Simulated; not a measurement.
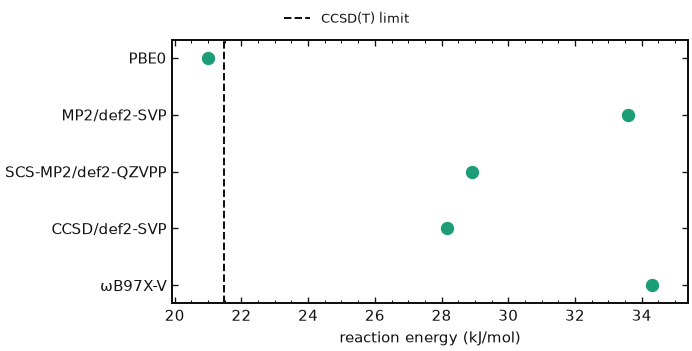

Electronic reaction energy of CH₄FGeN ([F][GeH]1[CH2][NH]1) + H₂ ([H][H]) → CH₅GeN ([CH2]1[NH][GeH2]1) + HF (F) (SMILES in brackets) at several levels (functionals in def2-TZVPP unless a basis is named), isolated molecules at PBE0-D4 triple-zeta geometries, minima by their frequencies, no zero-point or thermal terms. The line is frozen-core CCSD(T) at the basis limit (MP2 extrapolated from triple and quadruple zeta, plus CCSD(T) less MP2 in a smaller set). No dispersion term is added to PBE0. The distance of MP2/def2-SVP, SCS-MP2/def2-QZVPP and CCSD/def2-SVP to the limit includes basis error.

What range do the values span, the line included?

Answer. From 21.0 kJ/mol (PBE0) to 34.3 kJ/mol (ωB97X-V).

Give the values.

Answer.
```
             level  kJ/mol  less CCSD(T) limit
              PBE0    21.0                −0.5
      MP2/def2-SVP    33.6                12.1
SCS-MP2/def2-QZVPP    28.9                 7.4
     CCSD/def2-SVP    28.1                 6.7
           ωB97X-V    34.3                12.9
     CCSD(T) limit    21.5                 0.0
```

Note: no scalar relativity up to krypton; outer-core shells are correlated without core-valence functions, which makes the correlated values less sure.
